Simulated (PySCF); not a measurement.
# NMR shielding calculation, with input and output: C₆H₁₁FO₂

C₆H₁₁FO₂, computed with GIAO CAM-B3LYP/pcSseg-1 NMR shielding, non-relativistic, IEF-PCM acetone (PySCF 2.14.0).

The geometry comes from this level: GFN2-xTB. Figures and captions count atoms from 1; the log counts them from 0 in places.

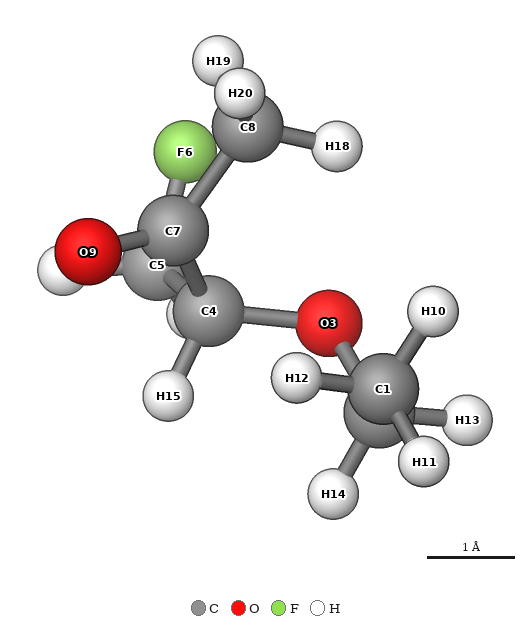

Figure 1. The input geometry (ball-and-stick view, seen at a tilt; atoms are numbered from 1 in the order of the input). Bond lengths as drawn: C–C 1.49 to 1.54 Å, C–F 1.37 Å, C–H 1.09 to 1.10 Å and C–O 1.21 to 1.41 Å.

Key numbers:

- outcome: converged
- total energy: −485.292428 hartree
- HOMO: −8.52 eV
- LUMO: 0.56 eV
- dipole moment: 3.03 D
- isotropic shielding, C: −45.9 to 168.2 ppm
- isotropic shielding, O: −298.8 to 266.6 ppm
- isotropic shielding, F: 435.8 ppm
- isotropic shielding, H: 26.5 to 30.8 ppm
- hardware: 1 CPU thread, shared host
- wall time: 49 s
- peak memory: 1.2 GiB

Input:
```
{"job": {"xc": "CAM-B3LYP", "basis": "pcSseg-1", "solvent": "acetone", "kind": "nmr", "pop": false}, "charge": 0, "multiplicity": 1}
C      1.660072     1.334249     0.865245
C      1.902717     0.262047    -0.192647
O      0.737766    -0.171789    -0.863270
C     -0.146602    -0.943139    -0.083075
C     -0.886046    -1.928914    -1.001581
F     -1.801893    -1.300228    -1.800039
C     -1.181791    -0.113688     0.700597
C     -1.721949     1.077906    -0.020137
O     -1.532009    -0.468819     1.797900
H      1.218810     2.220501     0.416731
H      2.607194     1.608821     1.321704
H      0.993761     0.966914     1.642895
H      2.542188     0.655410    -0.986710
H      2.404521    -0.602288     0.268505
H      0.415477    -1.555582     0.641086
H     -1.434414    -2.663025    -0.403405
H     -0.170787    -2.419325    -1.668478
H     -0.960289     1.516824    -0.657708
H     -2.530373     0.732419    -0.664757
H     -2.121502     1.802384     0.684110
```

The first line tells a small driver script what to run in PySCF; the rest is the geometry in Å.

Command:
```bash
OMP_NUM_THREADS=1 python <driver script> task.json out
```

What the program printed:
```
coarse grid: 16600 points
cycle   1  E = -484.9812115749  dE =  1.350e+00  |g| = 1.080e+00  |ddm| = 3.767e+00
cycle   2  E = -484.7567647040  dE =  2.244e-01  |g| = 1.606e+00  |ddm| = 1.795e+00
cycle   3  E = -485.1896770932  dE = -4.329e-01  |g| = 1.333e-01  |ddm| = 1.171e+00
cycle   4  E = -485.1922842137  dE = -2.607e-03  |g| = 7.652e-02  |ddm| = 1.244e-01
cycle   5  E = -485.1932381497  dE = -9.539e-04  |g| = 1.437e-02  |ddm| = 5.636e-02
cycle   6  E = -485.1932781770  dE = -4.003e-05  |g| = 4.960e-03  |ddm| = 1.301e-02
cycle   7  E = -485.1932835525  dE = -5.376e-06  |g| = 1.152e-03  |ddm| = 5.290e-03
final grid: 160360 points
cycle   8  E = -485.2924208706  dE = -4.195e-05  |g| = 6.051e-03  |ddm| = 1.713e-02
cycle   9  E = -485.2924179529  dE =  2.918e-06  |g| = 7.622e-03  |ddm| = 7.800e-03
cycle  10  E = -485.2924280418  dE = -1.009e-05  |g| = 9.386e-04  |ddm| = 4.551e-03
cycle  11  E = -485.2924281944  dE = -1.526e-07  |g| = 2.669e-04  |ddm| = 6.859e-04
cycle  12  E = -485.2924282054  dE = -1.098e-08  |g| = 1.208e-04  |ddm| = 2.902e-04
cycle  13  E = -485.2924282080  dE = -2.603e-09  |g| = 1.672e-05  |ddm| = 8.423e-05
cycle  14  E = -485.2924282081  dE = -1.236e-10  |g| = 8.080e-06  |ddm| = 3.470e-05
```

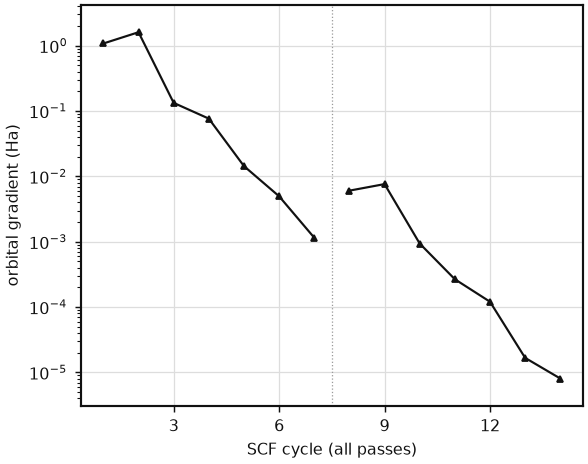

Figure 2. Convergence of the self-consistent field: orbital gradient against the SCF cycle. The dotted line marks the change from a coarse to the final integration grid. The first 7 cycles use a coarse grid, the final grid takes over at cycle 8, and the field converges after 14 cycles in all.

```
converged SCF energy = -485.2924282081

GIAO shielding tensors (ppm)
atom      isotropic    diamagn.    paramagn.     s11        s22        s33       span
  0 C      168.192     250.800     -82.608    152.053    170.092    182.430     30.377
  1 C      111.333     242.726    -131.393     79.631     88.357    166.011     86.380
  2 O      266.642     402.323    -135.681    235.025    274.662    290.238     55.213
  3 C       89.841     250.125    -160.283     70.564     94.586    104.374     33.810
  4 C       92.843     239.449    -146.606     66.449     78.674    133.406     66.957
  5 F      435.815     475.654     -39.839    391.609    433.542    482.294     90.685
  6 C      -45.934     252.283    -298.217   -126.172   -104.212     92.580    218.752
  7 C      154.708     252.812     -98.105    125.542    152.670    185.911     60.369
  8 O     -298.820     403.401    -702.220   -858.641   -377.554    339.736   1198.376
  9 H       30.393      31.484      -1.090     26.825     29.320     35.034      8.208
 10 H       30.811      28.455       2.355     26.764     27.476     38.193     11.429
 11 H       30.573      33.061      -2.488     26.061     31.323     34.335      8.274
 12 H       27.355      29.215      -1.859     22.291     26.883     32.891     10.600
 13 H       27.994      30.436      -2.442     22.764     28.107     33.111     10.346
 14 H       28.349      33.487      -5.138     25.631     28.106     31.310      5.679
 15 H       26.768      27.984      -1.217     22.460     26.925     30.919      8.459
 16 H       26.519      28.151      -1.632     22.365     26.708     30.482      8.117
 17 H       28.119      33.024      -4.905     24.327     28.688     31.344      7.017
 18 H       29.496      29.308       0.188     25.416     29.377     33.694      8.279
 19 H       29.826      29.653       0.173     27.067     27.247     35.164      8.097
```

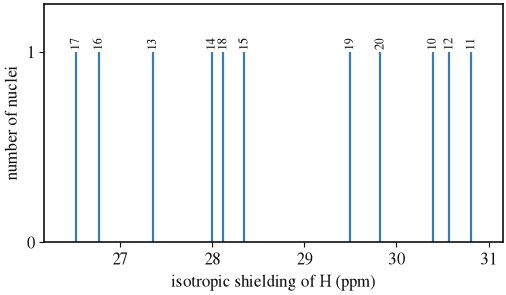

Figure 3. Isotropic shieldings of the hydrogen nuclei in this fixed geometry, labelled by atom number; shielding grows to the right, so chemical shift grows to the left. The least shielded is H17 (26.5 ppm), the most shielded H11 (30.8 ppm).

Hardware: one thread of Intel Xeon Platinum 8581C. The machine was shared with other jobs.
